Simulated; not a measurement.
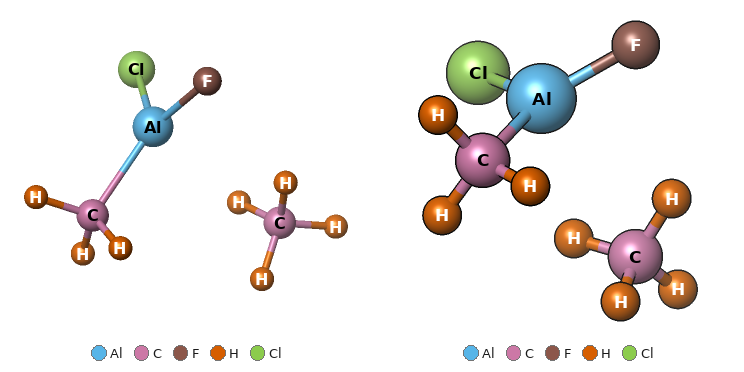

Simulated data, not a measurement (program: the program).

The same structure drawn twice, from different directions.

> Give the formula.

C₂H₇AlClF, 12 atoms: 2 carbon, 7 hydrogen, 1 aluminium, 1 chlorine and 1 fluorine. Judged by distances it falls into 2 fragments: CH3AlClF, CH4.

> Count the bonded pairs by element.

7 C–H, 1 Al–F, 1 C–Al, 1 Al–Cl. Sticks follow a distance rule.

> Which point group does it belong to?

C1.

Timing: a run of the PBE0-D4/def2-TZVP calculation behind this (12 atoms in its input) took 39 s on 8 threads of Arm Neoverse V2. The host was shared with other jobs. The program was a development build.
